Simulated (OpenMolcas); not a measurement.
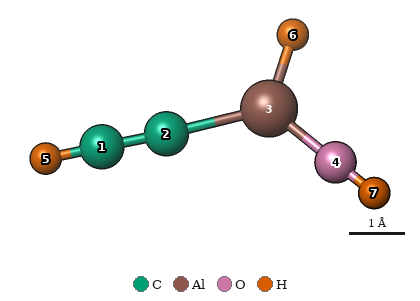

**Figure 1.** The structure (ball-and-stick view, seen at a tilt; atoms are numbered from 1 in the order of the input). Sticks mark near contacts. Bond lengths as drawn: Al–C 1.95 Å, Al–H 1.52 Å, Al–O 1.64 Å, C–C 1.21 Å, C–H 1.06 Å and H–O 0.95 Å.

## C2H3AlO: excited-state calculation (part 1 of 2)

- system: C2H3AlO
- method: CIS/STO-3G, RHF (OpenMolcas 26.06)

The geometry comes from this level: GFN2-xTB.

### Input
```
&GATEWAY
BASISSET
C.STO-3G....
C1 -2.013920 -1.098860 -0.221440 angstrom
C2 -1.012030 -0.450570 -0.017470 angstrom
End of Basis
BASISSET
Al.STO-3G....
Al3 0.555700 0.635130 0.371510 angstrom
End of Basis
BASISSET
O.STO-3G....
O4 2.012610 0.465680 -0.361140 angstrom
End of Basis
BASISSET
H.STO-3G....
H5 -2.882260 -1.670310 -0.404150 angstrom
H6 0.482580 1.741930 1.413510 angstrom
H7 2.857310 0.376990 -0.780830 angstrom
End of Basis
RICD
&SEWARD
&RASSCF
FILEORB=$CurrDir/step1.ScfOrb
SPIN=1
NACTEL=20 1 1
INACTIVE=8
RAS1=10
RAS2=0
RAS3=9
CIROOT=3 3 1
ORBLISTING=Nothing
ORBAPPEAR=Compact
CIONLY
&RASSI
NROFJOBIPHS=1 all
```

Command:
```bash
export MOLCAS_MEM=1860
pymolcas step2.inp > step2.log
```

### What the program printed
```
--- Start Module: gateway ---

                                              &GATEWAY

                       available to each process: 1.9 GB of memory, 1 thread

++    Symmetry information:
      ---------------------

                    Character Table for C1

                             E
                    a        1  x, y, xy, Rz, z, xz, Ry, yz, Rx, I
--

++    Basis set information:
      ----------------------

      Basis set label: C.STO-3G.........

      Electronic valence basis set:
      ------------------
      Associated Effective Charge   6.000000 au
      Associated Actual Charge      6.000000 au
      Nuclear Model: Point charge

      Shell  nPrim  nBasis  Cartesian Spherical Contaminant
         s       6       2        X
         p       3       1        X

      Basis set label: AL.STO-3G.........

      Electronic valence basis set:
      ------------------
      Associated Effective Charge  13.000000 au
      Associated Actual Charge     13.000000 au
      Nuclear Model: Point charge

      Shell  nPrim  nBasis  Cartesian Spherical Contaminant
         s       9       3        X
         p       6       2        X

      Basis set label: O.STO-3G.........

      Electronic valence basis set:
      ------------------
      Associated Effective Charge   8.000000 au
      Associated Actual Charge      8.000000 au
      Nuclear Model: Point charge

      Shell  nPrim  nBasis  Cartesian Spherical Contaminant
         s       6       2        X
         p       3       1        X

      Basis set label: H.STO-3G.........

      Electronic valence basis set:
      ------------------
      Associated Effective Charge   1.000000 au
      Associated Actual Charge      1.000000 au
      Nuclear Model: Point charge

      Shell  nPrim  nBasis  Cartesian Spherical Contaminant
         s       3       1        X
--

++    Molecular structure info:
      -------------------------

                    ************************************************
                    **** Cartesian Coordinates / bohr, angstrom ****
                    ************************************************

     Center  Label                x              y              z                     x              y              z
        1      C1              -3.805757      -2.076544      -0.418461             -2.013920      -1.098860      -0.221440
        2      C2              -1.912460      -0.851454      -0.033014             -1.012030      -0.450570      -0.017470
        3      AL3              1.050121       1.200222       0.702052              0.555700       0.635130       0.371510
        4      O4               3.803282       0.880008      -0.682456              2.012610       0.465680      -0.361140
        5      H5              -5.446682      -3.156428      -0.763733             -2.882260      -1.670310      -0.404150
        6      H6               0.911944       3.291771       2.671147              0.482580       1.741930       1.413510
        7      H7               5.399533       0.712408      -1.475555              2.857310       0.376990      -0.780830

                    ***************************************
                    *    InterNuclear Distances / bohr    *
                    ***************************************

               1 C1            2 C2            3 AL3           4 O4            5 H5            6 H6
    1 C1       0.000000
    2 C2       2.287792        0.000000
    3 AL3      5.964252        3.677849        0.000000
    4 O4       8.167519        6.007448        3.098273        0.000000
    5 H5       1.994491        4.282241        7.958478       10.092634        0.000000
    6 H6       7.785961        5.697021        2.875935        5.042131        9.685546        0.000000
    7 H7       9.676419        7.615237        4.888489        1.790284       11.537546        6.632247

               7 H7
    7 H7       0.000000

                    *******************************************
                    *    InterNuclear Distances / angstrom    *
                    *******************************************

               1 C1            2 C2            3 AL3           4 O4            5 H5            6 H6
    1 C1       0.000000
    2 C2       1.210647        0.000000
    3 AL3      3.156146        1.946234        0.000000
    4 O4       4.322065        3.179005        1.639535        0.000000
    5 H5       1.055439        2.266064        4.211445        5.340792        0.000000
    6 H6       4.120153        3.014734        1.521879        2.668181        5.125370        0.000000
    7 H7       5.120540        4.029810        2.586877        0.947377        6.105407        3.509634

               7 H7
    7 H7       0.000000

                    **************************************
                    *    Valence Bond Angles / degree    *
                    **************************************
                          Atom centers                 Phi
                      2 C2       1 C1       5 H5       179.49
--

            Nuclear Potential Energy            121.09855653 au

--- Stop Module: gateway /rc=_RC_ALL_IS_WELL_ ---

--- Start Module: seward ---

                                              &SEWARD

                       available to each process: 1.9 GB of memory, 1 thread

               SEWARD will generate:
                  Multipole Moment integrals up to order  2
                  Kinetic Energy integrals
                  Nuclear Attraction integrals (point charge)
                  One-Electron Hamiltonian integrals
                  Velocity integrals
                  Orbital angular momentum around (  0.3060   0.1740   0.0435 )
                  Velocity quadrupole around (  0.3060   0.1740   0.0435 )
                  RI decomposed two-electron repulsion integrals stored Cholesky style
                   - acCD auxiliary basis
                   - CD Threshold:   1.00E-04

                   Integrals are discarded if absolute value <: 1.00E-14
                   Integral cutoff threshold is set to       <: 1.00E-16

            Nuclear Potential Energy            121.09855653 au

      Basis set specifications :
      Symmetry species         a
      Basis functions           27

--- Stop Module: seward /rc=_RC_ALL_IS_WELL_ ---

--- Start Module: rasscf ---

                                              &RASSCF

                       available to each process: 1.9 GB of memory, 1 thread

      Header of the ONEINT file:
      --------------------------

      OrdInt status: non-squared

      Cartesian coordinates in angstrom:
      -----------------------------------------------------
      No.  Label        X            Y            Z
      -----------------------------------------------------
       1   C1        -2.01392000  -1.09886000  -0.22144000
       2   C2        -1.01203000  -0.45057000  -0.01747000
       3   AL3        0.55570000   0.63513000   0.37151000
       4   O4         2.01261000   0.46568000  -0.36114000
       5   H5        -2.88226000  -1.67031000  -0.40415000
       6   H6         0.48258000   1.74193000   1.41351000
       7   H7         2.85731000   0.37699000  -0.78083000
      -----------------------------------------------------
      Nuclear repulsion energy =  121.09855653

++    Wave function specifications:
      -----------------------------

      Number of closed shell electrons          16
      Number of electrons in active shells      20
      Max number of holes in RAS1 space          1
      Max nr of electrons in RAS3 space          1
      Number of inactive orbitals                8
      Number of active orbitals                 19
      Number of secondary orbitals               0
      Spin quantum number                      0.0
      State symmetry                             1
--

++    Orbital specifications:
      -----------------------

      Symmetry species                           1
                                                 a
      Frozen orbitals                            0
      Inactive orbitals                          8
      Active orbitals                           19
      RAS1 orbitals                             10
      RAS2 orbitals                              0
      RAS3 orbitals                              9
      Secondary orbitals                         0
      Deleted orbitals                           0
      Number of basis functions                 27
--

++    CI expansion specifications:
      ----------------------------

      Number of CSFs                            91
      Number of spin combinations               91
      Number of determinants                   181
      Number of root(s) required                 3
      Root chosen for geometry opt.              3
      CI roots used                              1     2     3
      weights                                0.333 0.333 0.333
      highest root included in the CI            3
      max. size of the explicit Hamiltonian     91
--

++    Optimization specifications:
      ----------------------------

      RASSCF algorithm: LK RI/DF
      Maximum number of macro iterations       200
      Maximum number of SX iterations          100
      Threshold for RASSCF energy            1.000E-08
      Threshold for max MO rotation          1.000E-01
      Threshold for max BLB element          1.000E-04
      Level shift parameter                  5.000E-01
      Make Quasi-Newton update
--

      The MO-coefficients are taken from the file:
      step1.ScfOrb
      Title: SCF orbitals

      Total molecular charge    0.00

      ************************************************************************************************************************
      *                                            Wave function control section                                             *
      ************************************************************************************************************************

                                         CASCI only, no orbital optimization will be done.
                                         -------------------------------------------------

          iter iter root      energy       change     param      element    value   shift minimum  type update hh:mm:ss
 Nr of preliminary CI iterations:   1
        1   1    0    0  -389.15343297    0.00E+00   0.00E+00   11  27 1 -1.09E-02*  0.00   0.00    SX    NO    0:00:00

      ************************************************************************************************************************
                                                      Wave function printout:
                       occupation of active orbitals, and spin coupling of open shells (u,d: Spin up or down)
      ************************************************************************************************************************

      Note: transformation to natural orbitals
      has been made, which may change the order of the CSFs.

      printout of CI-coefficients larger than  0.05 for root  1
      energy=    -389.341352
      conf/sym  1111111111111111111     Coeff  Weight
             1  2222222222000000000   1.00000 1.00000

      printout of CI-coefficients larger than  0.05 for root  2
      energy=    -389.072046
      conf/sym  1111111111111111111     Coeff  Weight
             3  222222222u0d0000000  -0.19179 0.03678
             4  222222222u00d000000   0.34523 0.11918
             6  222222222u0000d0000  -0.05203 0.00271
            11  22222222u2d00000000  -0.68042 0.46297
            14  22222222u2000d00000  -0.54906 0.30147
            20  2222222u22d00000000  -0.16537 0.02735
            23  2222222u22000d00000  -0.14027 0.01968
            30  222222u2220d0000000   0.06671 0.00445
            31  222222u22200d000000  -0.12494 0.01561
            41  22222u2222000d00000   0.05786 0.00335

      printout of CI-coefficients larger than  0.05 for root  3
      energy=    -389.046900
      conf/sym  1111111111111111111     Coeff  Weight
             2  222222222ud00000000   0.56577 0.32009
             5  222222222u000d00000   0.41469 0.17196
            12  22222222u20d0000000   0.31147 0.09701
            13  22222222u200d000000  -0.55894 0.31241
            15  22222222u20000d0000   0.07882 0.00621
            16  22222222u200000d000  -0.06244 0.00390
            21  2222222u220d0000000   0.08506 0.00723
            22  2222222u2200d000000  -0.13877 0.01926
            29  222222u222d00000000  -0.17159 0.02944
            32  222222u222000d00000  -0.15945 0.02542

      Natural orbitals and occupation numbers for root  1
      sym 1:   2.000000   2.000000   2.000000   2.000000   2.000000   2.000000   2.000000   2.000000   2.000000   2.000000
              -0.000000  -0.000000  -0.000000  -0.000000  -0.000000  -0.000000  -0.000000  -0.000000  -0.000000

      Natural orbitals and occupation numbers for root  2
      sym 1:   2.000000   2.000000   2.000000   2.000000   2.000000   1.999612   1.999990   2.000000   1.182596   1.817802
               0.817404   0.000010   0.182198   0.000388   0.000000   0.000000   0.000000   0.000000   0.000000
```

The OpenMolcas run behind this (7 atoms in its input) took 6.6 s of wall time on one thread of Arm Neoverse V1. The host was shared with other jobs.
